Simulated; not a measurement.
ClGeHOSi

The calculation's input:

```
crystal:
  periodic: [false, false, false]
  atoms:
    - symbol: Cl
      position_ang: [0.938440, -3.968230, -2.989782]
    - symbol: Ge
      position_ang: [1.480947, -1.315676, -2.697088]
    - symbol: O
      position_ang: [-0.318015, -1.542680, -2.071728]
    - symbol: Si
      position_ang: [-0.980784, -3.015999, -2.163592]
    - symbol: H
      position_ang: [2.120073, -1.656983, -1.260900]
basis:
  gaussian: {orbitals: def2-TZVPD}
hamiltonian: {xc: pbe0}
output: {forces: true, orbitals: {seedname: orbitals}}
```

Run with:

```sh
dft run input.yaml --threads 2 --pin off --max-ram 4350MiB --events-out events.jsonl --progress --plain --runs-dir runs
```

Geometry: B3LYP-D3(BJ)/def2-SVP.

The calculation used isolated molecule in a Gaussian basis; Kohn-Sham density functional theory, functional PBE0.

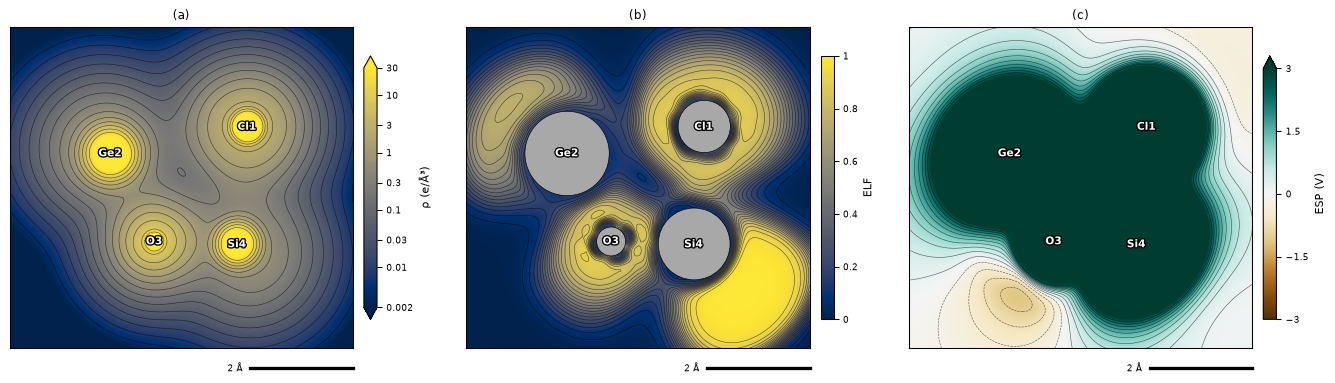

Figure 1. (a) total electron density; (b) ELF; (c) molecular electrostatic potential on the plane of atoms Cl1, Si4 and O3. Grey discs cover the atomic cores in the ELF map.

### What do the fields say about this system?

- Atoms in the plane: Cl, Ge, O and Si.
- Si–O (1.62 Å): ρ is about 1.3 e/Å³ halfway; the ELF peaks at about 0.85 between the atoms; a polar covalent bond.
- Ge–O (1.92 Å): ρ at the midpoint is about 0.71 e/Å³; the ELF peaks at about 0.85 in the valence shell of O, 0.6 Å from its nucleus, and is about 0.30 at the midpoint.
- Si–Cl (2.30 Å): the density is about 0.57 e/Å³ at the midpoint, with its minimum of 0.45 e/Å³ about 0.9 Å from Si; the ELF peaks at about 0.85 between the atoms: a shared but strongly polarised pair.
- The ELF also peaks beside Si4, O3 and Cl1, away from the bonds: lone-pair regions.
- In this plane, outside the dense part of the molecule, the potential is most negative (−1.1 V) near O3.

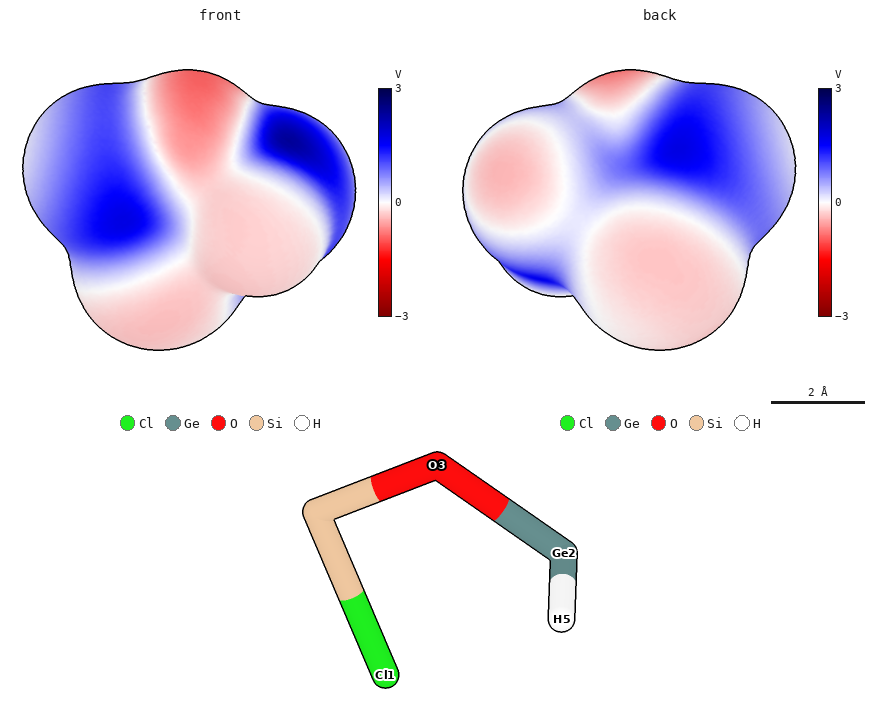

Figure 2. The electrostatic potential painted on the density surface at 0.002 e/bohr³, seen from the front and from behind; red is negative and blue positive. The bare structure is drawn below in the same view.

### Where is the surface potential most negative and most positive?

The most negative region (about −0.9 V) lies over O3, the most positive (about +2.2 V) over Ge2.

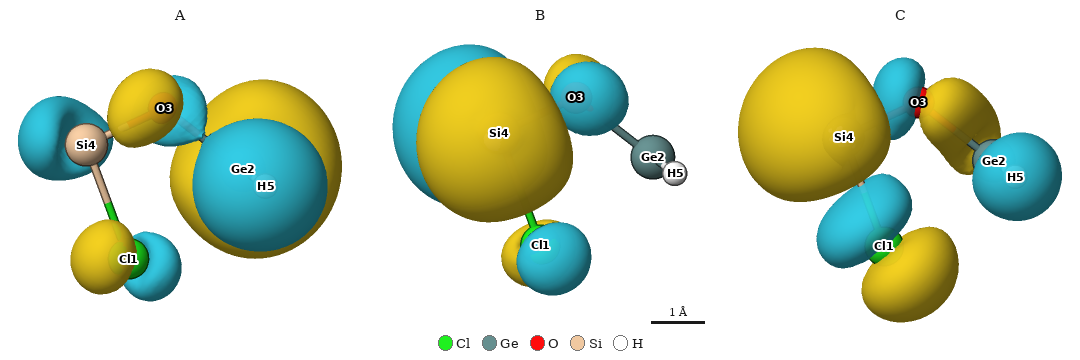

Figure 3. Three frontier orbitals at ±0.08 Å⁻³ᐟ² (yellow and cyan are the two phases), in no order.

### Which picture is the HOMO−1, the HOMO and the LUMO?

C is the HOMO−1 (−8.05 eV). It lies mainly on Si4 (about 55 %), Cl1 (about 20 %), O3 (about 10 %) and Ge2 (about 5 %). A is the HOMO (−6.91 eV). It lies mainly on Ge2 (about 60 %), H5 (about 20 %), O3 (about 5 %) and Si4 (about 5 %). B is the LUMO (−2.29 eV). By Hirshfeld shares it lies mainly on Si4 (about 80 %), O3 (about 10 %) and Cl1 (about 10 %).

### What is the HOMO–LUMO gap?

4.62 eV between the orbital energies.

The run behind this (5 atoms in its input) took 11 s on 2 threads of Intel Xeon Platinum 8259CL (Skylake/Cascade Lake). The host was shared, so the time is rough. The program was a development build.
